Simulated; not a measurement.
# linear Al chain under tension and compression, part 2 of 3

Does stretching change the magnetism or the channel count of the linear Al chain?

DFT PBE, plane waves, PAW; relaxation of a chain's period (the session's first sound run).

So far. Step 2 (Relaxation of atoms and period): The cell's length comes to 2.415 Å with no moment.

## (3) The chain at a fixed length, period over the relaxed period 0.88, k-mesh 1×1×38

This step: DFT PBE, plane waves, PAW; channels and complex bands of a perfect chain.

The period is set to 0.88 times the relaxed one: shorter bonds widen the bands.

The cell differs from the one that the last finished run ended in (c 2.415 → 2.125 Å).

input.yaml reads:

```yaml
crystal:
  lattice:
    - [7.5, 0.0, 0.0]
    - [0.0, 7.5, 0.0]
    - [0.0, 0.0, 2.1253697083]
  atoms:
    - { symbol: Al, position: [0.5, 0.5, 0.0], spin: 0.5 }
magnetization:
  spin_polarized: true
kpoints:
  mp_grid: { grid: [1, 1, 38] }
scf:
  occupations: { method: fermi_dirac, width: 0.05 }
hamiltonian:
  xc: pbe
output:
  transmission:
    e_range: [-2, 2]
    de: 0.035
    kmesh: [1, 1]
    reduced_basis: true
    leads: [[0, 0]]
  stress: true
```

Launch:

```console
> dft run input.yaml --threads 4 --pin off --max-ram 8192MiB --backend cpu --events-out ev --progress --plain --runs-dir out
```

Numbers of over 12 decimals in the logs are rounded to 6 here.

The log of the run:

```text
[...]
Crystal: 1 atoms, lattice volume = 119.552 Å³
Basis set: ecut = 420 eV, 2335 PW (Γ)
Bands: 6, of which v1, the nominal top of the filled ones, is band 2 counted from 1 (1 counted from 0)
Symmetry: 16 space group operations
[...]
k-points: 20 of 38
[...]
Starting moments: Σ|m| = 0.5 μB on 1 of 1 site
[...]
SCF iter   1: F=—  HF=-535.324110 eV  |F-HF|=—  |Δ(HF+E_count)|=         —  Δρ=1.25e-2 (↑9.77e-3 ↓1.25e-2)  dr2=8.62e-1  dr2_m=8.28e-3  M=0.263 μB ∫|m|=0.263 μB  β_m=0.30  ethr=3.10e-3  ⟨swp⟩=6.5  Hψ=2876  notcnv=0
[...]
SCF iter  14: F=-535.023760 eV  HF=-535.023760 eV  |F-HF|=5.00e-12  |Δ(HF+E_count)|=   1.62e-9  Δρ=3.62e-8 (↑3.07e-8 ↓3.62e-8)  dr2=8.07e-13  dr2_m=1.16e-12  M=-0.000 μB ∫|m|=0.000 μB  ethr=2.02e-12  ⟨swp⟩=3.1  Hψ=496  notcnv=0
SCF 1 converged in 14 iterations: F = -535.023760 eV  dr2 = 8.07e-13
[...]
transmission: 6 of 36 steps passed
transmission: 9 of 36 steps passed
[...]
transmission: 36 of 36 steps passed
SCF converged after 14 iterations
Magnetization: -0.0000 μB (1.5000 up, 1.5000 down)
Absolute magnetization: 0.0000 μB (∫|ρ↑−ρ↓|, with the PAW one-centre terms)
[...]
Per-site moments (μB) at R_I (Å): [(-6.463366638257317e-7, 0.876715)]
Free energy (F): -535.023760 eV
[...]
Internal energy: -535.014746 eV  (E = F + TS)
E sigma→0 (E₀):  -535.019253 eV
Entropy (-TS):   -0.009014 eV (-9.014 meV/atom)
Fermi energy:    -2.651115 eV
[...]
--- Stress (GPa, compression-positive) ---
        0.201739       0.000000       0.000000
        0.000000       0.201739       0.000000
        0.000000       0.000000      12.598443
  P = ⅓ Tr σ = 4.3340 GPa (43.340 kbar)
--- Band table (eV; the first three rows and the last of 40) ---
[...]
--- Transmission ---
  basis      : 497 plane waves across, 3 finite elements along
  points     : 1, standing for a mesh of 1 x 1
  filling    : by the input's occupations and mesh, since the crystals that have channels conduct as metals do. If one of these is a semiconductor, that mesh has misplaced its level
  energies   : 115 from -2.000000 to 1.990000 eV about the Fermi level, 0.035000 eV apart; the leads are filled to 0.000000 eV, and channels, transmission and decay are at -0.005000 eV
  crystal 0  : Al1, at the sites [0, 0], period 2.1254 Å: whole cells are its period
    offset         : up to 0.0000 Å between an atom of the period and one for which it stands
    filled         : 7.9 meV over the level at which it is neutral
    channels       : 2.000000e0 up, 2.000000e0 down
    conductance    : 2.7549e14 S/m² at 300 K; may be off by some 0.0 % by where its bands' edges are placed, 0.0 % from the distance to neutral
```

It took 12 s on 4 threads of Arm Neoverse V1, shared host; peak memory 0.37 GiB; 41 s of CPU time.

Reading the cycles: dr2 is the Hartree energy of the density residual (eV), the measure of convergence; HF is the Harris–Foulkes estimate of the energy, which meets the free energy F at convergence.

Numbers from this step:

| Item | Value |
| --- | --- |
| energy at zero smearing | -535.0193 eV |
| channels at the energy nearest the Fermi level, spin up | 2 |
| channels at the energy nearest the Fermi level, spin down | 2 |
| conductance of the lead as this run defines it | 2.000 G₀ |
| band gap | 0 eV |

The open channels of the lead by energy, zero at the Fermi level:

```csv
energy (eV),spin up,spin down
-2.000,1,1
-1.510,1,1
-0.985,1,1
-0.495,0,0
-0.005,2,2
0.485,2,2
1.010,2,2
1.500,2,2
```

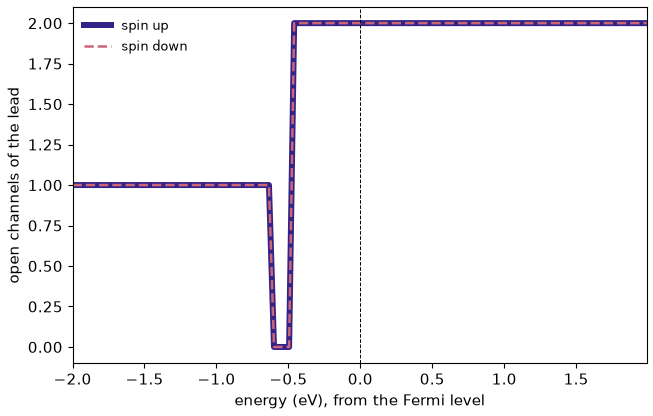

Open channels of the lead, plotted against energy.

At the computed energy nearest the Fermi level there are 2 spin-up and 2 spin-down channels, and the thermal average gives 2.00 G₀.

## (4) At a set period, period over the relaxed period 0.92, k-mesh 1×1×37

The period is set to 0.92 times the relaxed one: shorter bonds widen the bands.

The cell differs from the one that the last finished run ended in (c 2.125 → 2.222 Å).

Edit input.yaml of step 3 so:

```diff
@@ -4,3 +4,3 @@
     - [0.0, 7.5, 0.0]
-    - [0.0, 0.0, 2.1253697083]
+    - [0.0, 0.0, 2.2219774223]
   atoms:
@@ -10,3 +10,3 @@
 kpoints:
-  mp_grid: { grid: [1, 1, 38] }
+  mp_grid: { grid: [1, 1, 37] }
 scf:
```

The log of the run:

```text
[...]
Crystal: 1 atoms, lattice volume = 124.986 Å³
Basis set: ecut = 420 eV, 2463 PW (Γ)
Bands: 6, of which v1, the nominal top of the filled ones, is band 2 counted from 1 (1 counted from 0)
Symmetry: 16 space group operations
[...]
k-points: 19 of 37
[...]
Starting moments: Σ|m| = 0.5 μB on 1 of 1 site
[...]
--- Transmission ---
  basis      : 497 plane waves across, 3 finite elements along
  points     : 1, standing for a mesh of 1 x 1
[...]
crystal 0  : Al1, at the sites [0, 0], period 2.2220 Å: whole cells are its period
[...]
filled         : 7.5 meV over the level at which it is neutral
    channels       : 2.000000e0 up, 2.000000e0 down
[...]
[key lines of the parts left out:]
SCF converged after 14 iterations
Magnetization: -0.0000 μB (1.5000 up, 1.5000 down)
Free energy (F): -535.352659 eV
Fermi energy:    -2.598219 eV
P = ⅓ Tr σ = 2.4898 GPa (24.898 kbar)
```

Run time: 12 s. Hardware: 4 threads; peak memory 0.36 GiB; 38 s of CPU time.

At the computed energy nearest the Fermi level there are 2 spin-up and 2 spin-down channels, and the thermal average gives 2.00 G₀.

## (5) At a set period, period over the relaxed period 0.96, k-mesh 1×1×35

The period is set to 0.96 times the relaxed one: shorter bonds widen the bands.

The cell differs from the one that the last finished run ended in (c 2.222 → 2.319 Å).

Edit input.yaml of step 4 so:

```diff
@@ -4,3 +4,3 @@
     - [0.0, 7.5, 0.0]
-    - [0.0, 0.0, 2.2219774223]
+    - [0.0, 0.0, 2.3185851363]
   atoms:
@@ -10,3 +10,3 @@
 kpoints:
-  mp_grid: { grid: [1, 1, 37] }
+  mp_grid: { grid: [1, 1, 35] }
 scf:
```

The log of the run:

```text
[...]
Crystal: 1 atoms, lattice volume = 130.420 Å³
Basis set: ecut = 420 eV, 2527 PW (Γ)
Bands: 6, of which v1, the nominal top of the filled ones, is band 2 counted from 1 (1 counted from 0)
Symmetry: 16 space group operations
[...]
k-points: 18 of 35
[...]
Starting moments: Σ|m| = 0.5 μB on 1 of 1 site
[...]
--- Transmission ---
  basis      : 497 plane waves across, 3 finite elements along
  points     : 1, standing for a mesh of 1 x 1
[...]
crystal 0  : Al1, at the sites [0, 0], period 2.3186 Å: whole cells are its period
[...]
filled         : 3.1 meV over the level at which it is neutral
    channels       : 2.000000e0 up, 2.000000e0 down
[...]
[key lines of the parts left out:]
SCF converged after 15 iterations
Magnetization: 0.0000 μB (1.5000 up, 1.5000 down)
Free energy (F): -535.519415 eV
Fermi energy:    -2.557769 eV
P = ⅓ Tr σ = 1.1281 GPa (11.281 kbar)
```

Wall time 11 s (4 threads); peak memory 0.36 GiB; 37 s of CPU time.

At the computed energy nearest the Fermi level there are 2 spin-up and 2 spin-down channels, and the thermal average gives 2.00 G₀.

## (6) At a set period, period over the relaxed period 1, k-mesh 1×1×34

The period is set to 1.0 times the relaxed one, as the point of reference.

Edit input.yaml of step 5 so:

```diff
@@ -4,3 +4,3 @@
     - [0.0, 7.5, 0.0]
-    - [0.0, 0.0, 2.3185851363]
+    - [0.0, 0.0, 2.4151928503]
   atoms:
@@ -10,3 +10,3 @@
 kpoints:
-  mp_grid: { grid: [1, 1, 35] }
+  mp_grid: { grid: [1, 1, 34] }
 scf:
```

The log of the run:

```text
[...]
Crystal: 1 atoms, lattice volume = 135.855 Å³
Basis set: ecut = 420 eV, 2633 PW (Γ)
Bands: 6, of which v1, the nominal top of the filled ones, is band 2 counted from 1 (1 counted from 0)
Symmetry: 16 space group operations
[...]
k-points: 18 of 34
[...]
Starting moments: Σ|m| = 0.5 μB on 1 of 1 site
[...]
--- Transmission ---
  basis      : 497 plane waves across, 3 finite elements along
  points     : 1, standing for a mesh of 1 x 1
[...]
crystal 0  : Al1, at the sites [0, 0], period 2.4152 Å: whole cells are its period
[...]
filled         : 2.4 meV over the level at which it is neutral
    channels       : 2.000000e0 up, 2.000000e0 down
[...]
[key lines of the parts left out:]
SCF converged after 15 iterations
Magnetization: 0.0000 μB (1.5000 up, 1.5000 down)
Free energy (F): -535.567331 eV
Fermi energy:    -2.520554 eV
P = ⅓ Tr σ = 0.1465 GPa (1.465 kbar)
```

The job ended after 11 s (4 threads; peak memory 0.36 GiB).

Table of open channels of the lead by energy, zero at the Fermi level:

```
energy (eV)  spin up  spin down
     -2.000        1          1
     -1.510        1          1
     -0.985        0          0
     -0.495        0          0
     -0.005        2          2
      0.485        2          2
      1.010        3          3
      1.500        3          3
```

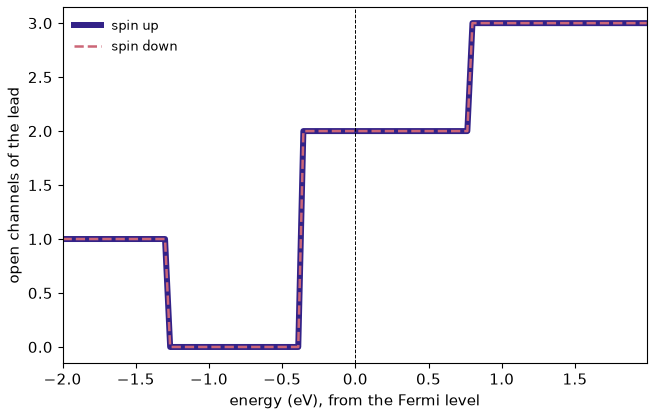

Open channels of the lead, plotted against energy.

At the computed energy nearest the Fermi level there are 2 spin-up and 2 spin-down channels, and the thermal average gives 2.00 G₀.

## (7) At a set period, period over the relaxed period 1.04, k-mesh 1×1×32

The period is set to 1.04 times the relaxed one: longer bonds narrow the bands.

The cell differs from the one that the last finished run ended in (c 2.415 → 2.512 Å).

Edit input.yaml of step 6 so:

```diff
@@ -4,3 +4,3 @@
     - [0.0, 7.5, 0.0]
-    - [0.0, 0.0, 2.4151928503]
+    - [0.0, 0.0, 2.5118005643]
   atoms:
@@ -10,3 +10,3 @@
 kpoints:
-  mp_grid: { grid: [1, 1, 34] }
+  mp_grid: { grid: [1, 1, 32] }
 scf:
```

The log of the run:

```text
[...]
Crystal: 1 atoms, lattice volume = 141.289 Å³
Basis set: ecut = 420 eV, 2769 PW (Γ)
Bands: 6, of which v1, the nominal top of the filled ones, is band 2 counted from 1 (1 counted from 0)
Symmetry: 16 space group operations
[...]
k-points: 17 of 32
[...]
Starting moments: Σ|m| = 0.5 μB on 1 of 1 site
[...]
--- Transmission ---
  basis      : 497 plane waves across, 4 finite elements along
  points     : 1, standing for a mesh of 1 x 1
[...]
crystal 0  : Al1, at the sites [0, 0], period 2.5118 Å: whole cells are its period
[...]
filled         : 1.9 meV over the level at which it is neutral
    channels       : 2.000000e0 up, 2.000000e0 down
[...]
[key lines of the parts left out:]
SCF converged after 14 iterations
Magnetization: -0.0001 μB (1.5000 up, 1.5000 down)
Free energy (F): -535.531540 eV
Fermi energy:    -2.486209 eV
P = ⅓ Tr σ = -0.5150 GPa (-5.150 kbar)
```

Run time: 15 s. Hardware: 4 threads; peak memory 0.41 GiB; 51 s of CPU time.

At the computed energy nearest the Fermi level there are 2 spin-up and 2 spin-down channels, and the thermal average gives 2.00 G₀. The change of length costs 0.037 eV a cell and leaves no moment.

## (8) At a set period, period over the relaxed period 1.08, k-mesh 1×1×31

The period is set to 1.08 times the relaxed one: longer bonds narrow the bands.

The cell differs from the one that the last finished run ended in (c 2.512 → 2.608 Å).

Edit input.yaml of step 7 so:

```diff
@@ -4,3 +4,3 @@
     - [0.0, 7.5, 0.0]
-    - [0.0, 0.0, 2.5118005643]
+    - [0.0, 0.0, 2.6084082783]
   atoms:
@@ -10,3 +10,3 @@
 kpoints:
-  mp_grid: { grid: [1, 1, 32] }
+  mp_grid: { grid: [1, 1, 31] }
 scf:
```

The log of the run:

```text
[...]
Crystal: 1 atoms, lattice volume = 146.723 Å³
Basis set: ecut = 420 eV, 2873 PW (Γ)
Bands: 6, of which v1, the nominal top of the filled ones, is band 2 counted from 1 (1 counted from 0)
Symmetry: 16 space group operations
[...]
k-points: 16 of 31
[...]
Starting moments: Σ|m| = 0.5 μB on 1 of 1 site
[...]
--- Transmission ---
  basis      : 497 plane waves across, 4 finite elements along
  points     : 1, standing for a mesh of 1 x 1
[...]
crystal 0  : Al1, at the sites [0, 0], period 2.6084 Å: whole cells are its period
[...]
filled         : 12.5 meV under the level at which it is neutral
    channels       : 3.000000e0 up, 0.000000e0 down
[...]
slowest decay  : 0.0393 /Å at (0.0000, 0.0000)
[key lines of the parts left out:]
SCF converged after 18 iterations
Magnetization: 0.9664 μB (1.9832 up, 1.0168 down)
Free energy (F): -535.499514 eV
Fermi energy:    -2.150970 eV
P = ⅓ Tr σ = -0.2837 GPa (-2.837 kbar)
```

It took 14 s on 4 threads; peak memory 0.41 GiB.

At the computed energy nearest the Fermi level there are 3 spin-up and 0 spin-down channels, and the thermal average gives 1.53 G₀. The change of length costs 0.066 eV a cell and leaves an absolute moment of 0.98 μB a cell.

Between step 3 and this run (period over the relaxed period 1.08 and k-mesh 1×1×31) the value for the conductance of the lead as this run defines it moves from 2.00 G₀ to 1.53 G₀ (-23 %).

## (9) The chain at a fixed length, period over the relaxed period 1.13, k-mesh 1×1×30

The period is set to 1.13 times the relaxed one: longer bonds narrow the bands.

The cell differs from the one that the last finished run ended in (c 2.608 → 2.729 Å).

Edit input.yaml of step 8 so:

```diff
@@ -4,3 +4,3 @@
     - [0.0, 7.5, 0.0]
-    - [0.0, 0.0, 2.6084082783]
+    - [0.0, 0.0, 2.7291679209]
   atoms:
@@ -10,3 +10,3 @@
 kpoints:
-  mp_grid: { grid: [1, 1, 31] }
+  mp_grid: { grid: [1, 1, 30] }
 scf:
```

The log of the run:

```text
[...]
Crystal: 1 atoms, lattice volume = 153.516 Å³
Basis set: ecut = 420 eV, 3057 PW (Γ)
Bands: 6, of which v1, the nominal top of the filled ones, is band 2 counted from 1 (1 counted from 0)
Symmetry: 16 space group operations
[...]
k-points: 16 of 30
[...]
Starting moments: Σ|m| = 0.5 μB on 1 of 1 site
[...]
--- Transmission ---
  basis      : 497 plane waves across, 4 finite elements along
  points     : 1, standing for a mesh of 1 x 1
[...]
crystal 0  : Al1, at the sites [0, 0], period 2.7292 Å: whole cells are its period
[...]
filled         : 34.8 meV under the level at which it is neutral
    channels       : 3.000000e0 up, 1.000000e0 down
[...]
[key lines of the parts left out:]
SCF converged after 11 iterations
Magnetization: 0.8106 μB (1.9053 up, 1.0947 down)
Free energy (F): -535.448949 eV
Fermi energy:    -2.224431 eV
P = ⅓ Tr σ = -0.2419 GPa (-2.419 kbar)
```

It took 13 s on 4 threads; peak memory 0.4 GiB; 45 s of CPU time.

Open channels of the lead against energy, zero at the Fermi level:

| energy (eV) | spin up | spin down |
| --- | --- | --- |
| -2.000 | 1 | 1 |
| -1.510 | 0 | 1 |
| -0.985 | 1 | 0 |
| -0.495 | 3 | 0 |
| -0.005 | 3 | 1 |
| 0.485 | 3 | 3 |
| 1.010 | 3 | 3 |
| 1.500 | 3 | 3 |

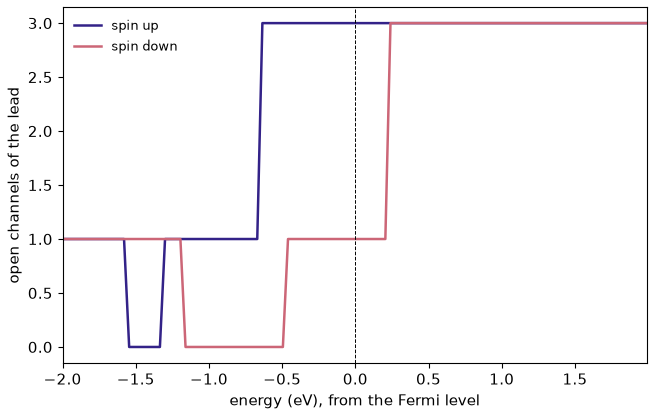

Open channels of the lead, plotted against energy.

At the computed energy nearest the Fermi level there are 3 spin-up and 1 spin-down channels, and the thermal average gives 2.00 G₀. The change of length costs 0.116 eV a cell and leaves an absolute moment of 0.82 μB a cell.

[end of part 2 of 3]

[Logs are printed without paths, hosts, clocks, repeated set-up lines and the standing remarks that a program may print on its own settings, such as how far it seeks lower states.]

[Hosts, paths, dates, database ids (printed as entryN), source tags and the programs' standing remarks are cut or masked in the printed files.]
